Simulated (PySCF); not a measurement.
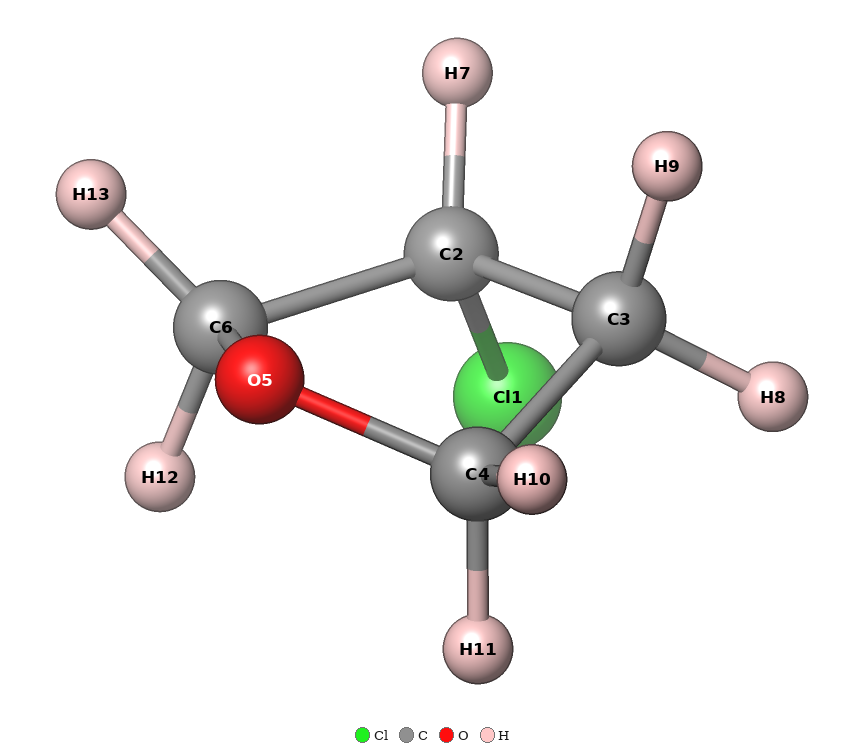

Depth is shown by fading: the farther an atom, the more it takes the colour of the background. The geometry was computed by an optimisation with PBE0-D3(BJ)/def2-SVP. No frequency run is at hand to confirm it as a minimum.

How is the 5-membered ring C2–C3–C4–O5–C6 puckered?

Answer. It is a twist (half-chair). The Cremer–Pople amplitude Q is 0.39 Å.

Give the torsion angles round the ring, beginning with the bond from its second to its third atom.

Answer. −35°, 44°, −35°, 11°, 14°.

Time and hardware: the PBE0-D3(BJ)/def2-SVP geometry optimisation behind this (13 atoms in its input) took 21 s (wall time) on one thread (processor not recorded).
